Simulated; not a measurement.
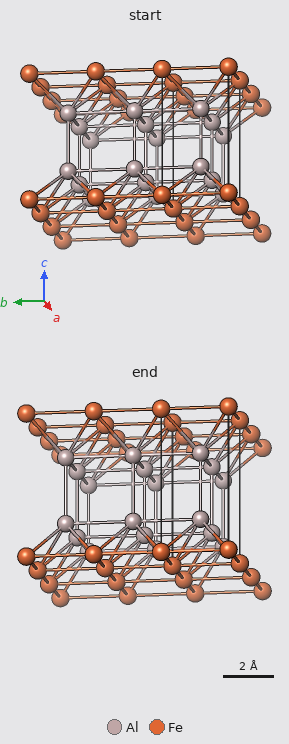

The structure of a crystal of Al$_{2}$Fe (a generated structure, set up in P4/mmm) (coarse preliminary run) before (top) and after (bottom) a relaxation, at one scale.

The picture is a ball-and-stick view of the cell of the calculation, repeated 3 × 3 × 1 with one cell outlined, seen from a free direction.

All numbers below come from DFT PBE, scalar-relativistic, plane waves, PAW.

Input
```yaml
crystal:
  lattice:
    - [2.70207748, 0.0, 0.0]
    - [0.0, 2.70207748, 0.0]
    - [0.0, 0.0, 5.16253826]
  atoms:
    - { symbol: Al, position: [0.5, 0.5, 0.27000001] }
    - { symbol: Al, position: [0.5, 0.5, 0.72999999] }
    - { symbol: Fe, position: [0.0, 0.0, 0.0], spin: 4.0 }
basis:
  ecutwfc: 420
kpoints:
  mp_grid: { grid: [6, 6, 4] }
hamiltonian:
  xc: pbe
scf:
  occupations: { method: gaussian, width: 0.1 }
  lower_state_search: "off"
output:
  forces: true
  stress: true
  eigenvalues: true
  populations: true
magnetization:
  spin_polarized: true
relax:
  adjacent_minimum: "off"
  f_tol: 0.04
  max_steps: 70
  cell: { stress_tol: 0.4 }
```

Command:
```bash
dft run input.yaml --threads 1 --pin off --max-ram 2560MiB --backend cpu --events-out ev --progress --plain --runs-dir out
```

> Describe what moved and what it gained.

After 6 accepted moves (9 points after the start) the energy has fallen by 0.660 eV per cell of the calculation. The largest force component goes from 0.77 to 0.0029 eV/Å. Pressure: 27.10 GPa at the start and 0.25 GPa at the end. The line search rejected the trial step at point 5 of the run, counted from 0. The SCF was repeated twice at an unchanged geometry on a basis and grid sized afresh for the cell, which shifted the energy by 19.7 meV per cell of the calculation at most. The atoms keep their places relative to the cell (all moves are under 0.005 Å). The drawn cell changes as follows: a = b 2.702 → 2.743 Å (+1.5 %), c 5.163 → 5.869 Å (+13.7 %); the volume changes by +17.1 %. Near-neighbour distances that change, for instance: Al1–Al2 2.788 → 3.161 Å, Al1–Al2 (another image) 2.375 → 2.708 Å, Al1–Fe3 2.365 → 2.502 Å, Al1–Al1 2.702 → 2.743 Å. The space group stays P4/mmm (No. 123). The program noted that the starting moments weren't kept. Cost: 19 s on 1 thread of Intel(R) Xeon(R) 6975P-C (Granite Rapids) (shared host), peak memory 0.36 GiB.

Limits of the set-up: the k-point mesh may be coarse for a cell with partly filled bands.
